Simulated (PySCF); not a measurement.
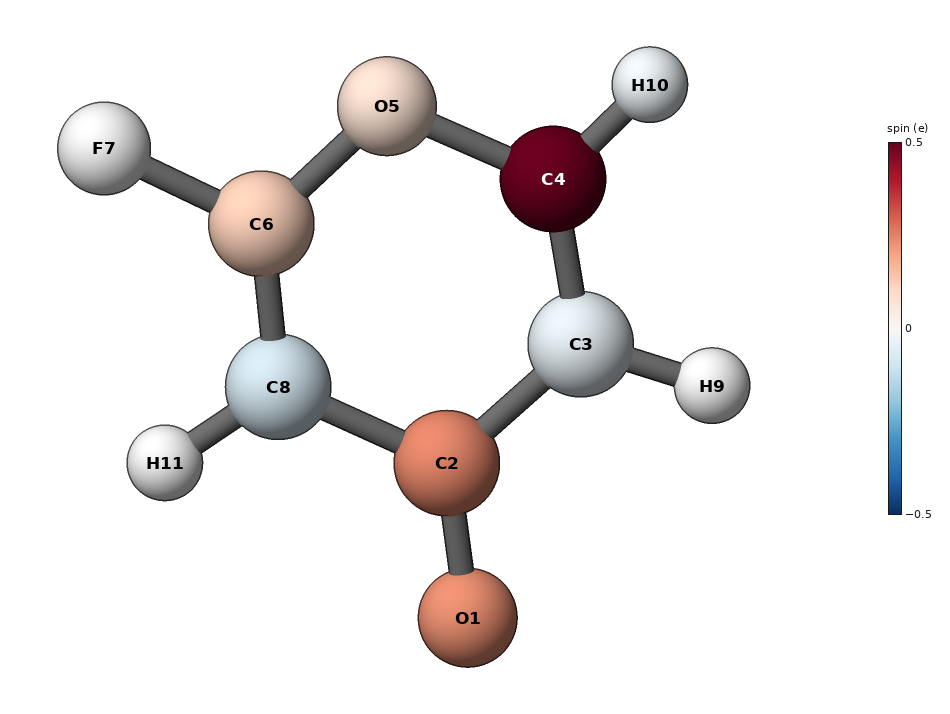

Atoms are coloured by their Mulliken spin populations. Charge −1, doublet. The computed structure is the end point of a GFN2-xTB optimisation. No frequency run is at hand to confirm it as a minimum. Level of theory: UKS B3LYP, pcH-1 on C F H O, non-relativistic (PySCF 2.14.0).

**Which atom carries the largest spin population?**

C4 (0.50 e).

**Which atom has the lowest spin population?**

C8 (−0.09 e); a negative value comes from spin polarisation.

List the Mulliken spin populations.

| atom | value (e) |
| --- | --- |
| O1 | 0.23 |
| C2 | 0.24 |
| C3 | −0.05 |
| C4 | 0.50 |
| O5 | 0.08 |
| C6 | 0.12 |
| F7 | 0.00 |
| C8 | −0.09 |
| H9 | 0.00 |
| H10 | −0.03 |
| H11 | 0.00 |

Mulliken values depend strongly on the basis set.

Cost: the PySCF run behind this (11 atoms in its input) took 38 s of wall time on one thread of Intel Xeon Platinum 8581C, with a peak memory of 0.9 GiB. The host was shared with other jobs, which can slow a run.
